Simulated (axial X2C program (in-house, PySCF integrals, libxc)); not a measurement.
**Relativistic diatomic calculation, with input and output: ITi⁻**

ITi⁻, single determinant with Ω = 2. Computed at this level: PBE0, two-component X2C with atomic mean-field Coulomb and Gaunt terms, I dyall-acv3z, Ti dyall-acv3z (cores contracted) (axial X2C program (in-house, PySCF integrals, libxc)).

**Input**
```
{"zs": [53, 22], "q": -1, "bas": ["dyall-acv3z", "dyall-acv3z"], "levels": ["PBE0", "HF", "TPSSh"], "cc": true, "r0": 2.69, "thr": -1.0, "nmax": 90, "npts": 10, "nst": 2, "ntry": 6}
```

The line is the task of a batch: nuclear charges, charge, bases, the levels to run, a first guess of the distance and further settings. This report covers PBE0 with spin-orbit coupling. The log is that of the reference distance 2.77 Å, started from orbitals converged before.

Hardware: 1 thread of Arm Neoverse V1, 24 GiB of memory available, shared host.

Launched within a batch (the task file carries these settings):
```bash
python <driver script> task.json out
```

**Log**
```
two-component X2C + atomic mean field  PBE0
basis functions 265  fitting functions 1384  grid points 5806
iter        total energy     max residual
   1      -7965.853882377     2.85e-05
   2      -7965.853882425     2.01e-05
   3      -7965.853882442     1.67e-05
   4      -7965.853882474     7.43e-06
   5      -7965.853882481     2.42e-06
   6      -7965.853882481     1.31e-06
converged
one-electron -11373.79066124  Coulomb 3414.87293617  exact exchange -55.43454355  xc functional -169.73293427  nuclear repulsion 222.75112922  atomic mean-field constant -4.51980880
```

**The points of the curve**

```tsv
R (Å)	E (hartree)	dipole (D; origin at the first atom, positive when the second is positive)	highest filled (eV)	lowest empty (eV)
2.604	−7965.851297	−10.56	0.21	1.69
2.687	−7965.853369	−10.43	0.15	1.69
2.770	−7965.853882	−10.26	0.09	1.70
2.867	−7965.853089	−10.03	0.02	1.70
2.964	−7965.851293	−9.78	−0.06	1.70
```

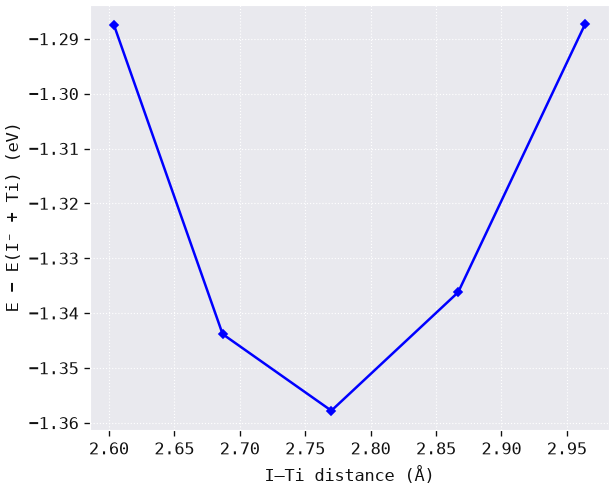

*Energy at 5 bond lengths, for one set of occupations held fixed; the line joins the points.*

A polynomial of degree 3 through 5 points gives rₑ = 2.762 Å, ωₑ = 188.2 cm⁻¹ and Bₑ = 0.06351 cm⁻¹. The minimum lies 1.36 eV below I⁻ + Ti, each computed as one determinant at the same level.

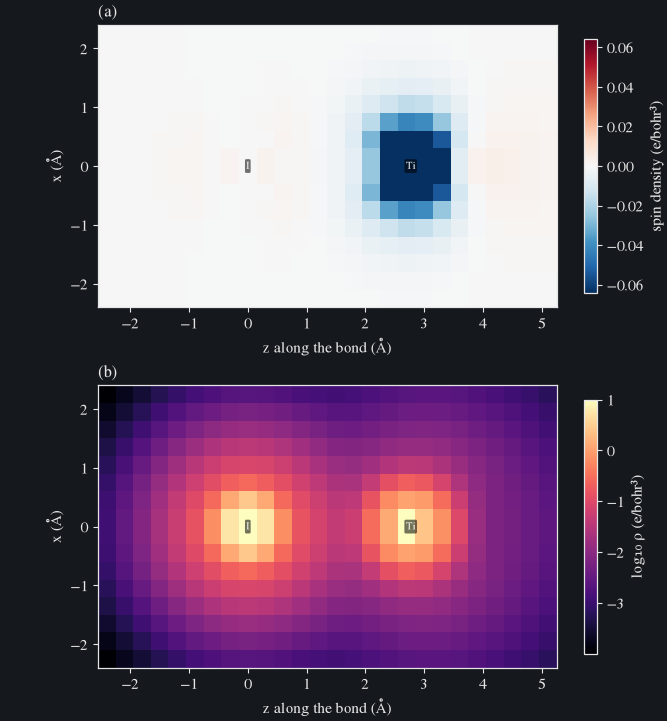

*(a) spin density; (b) electron density on a logarithmic scale, in a plane that holds the axis, at 2.77 Å, on points 0.3 Å apart (one half computed, the other mirrored); the structure near the nuclei is finer than these points.*

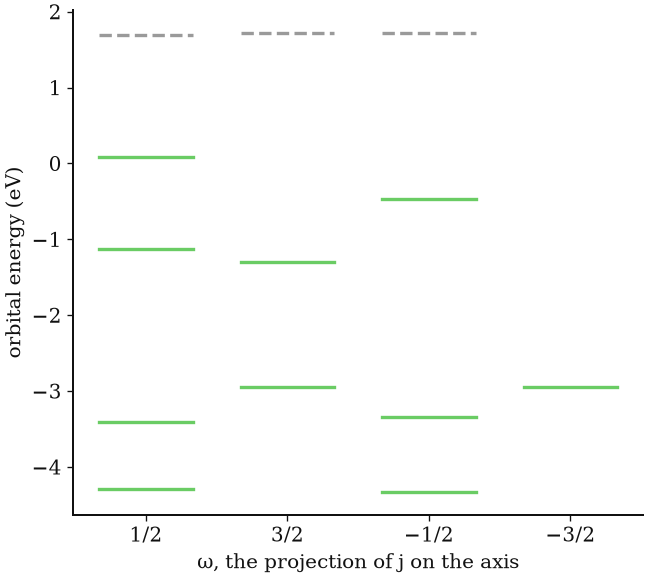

*Orbital energies near the frontier at 2.77 Å, filled (solid) and empty (dashed).*

The highest filled spinor (1/2; 64 % Ti s, 23 % Ti p) lies at 0.09 eV, the lowest empty one (1/2; 96 % Ti p, 3 % Ti s) at 1.70 eV. A filled level above zero is held only by the finite basis .

**Key numbers**

```
                 quantity                                      value
                  outcome  converged; a filled level lies above zero
           bond length rₑ                                    2.762 Å
                       ωₑ                                 188.2 cm⁻¹
    energy at the minimum                        −7965.85389 hartree
depth below the fragments                                    1.36 eV
                wall time                                       11 s
```

**Notes**

The highest filled level (PBE0, up to 0.21 eV) lies above zero. That is common for anions, where the functional's self-interaction leaves the outer electrons unbound; only the finite basis holds them, so such levels depend on it. Caveats: 5 of the 10 points asked for were kept.
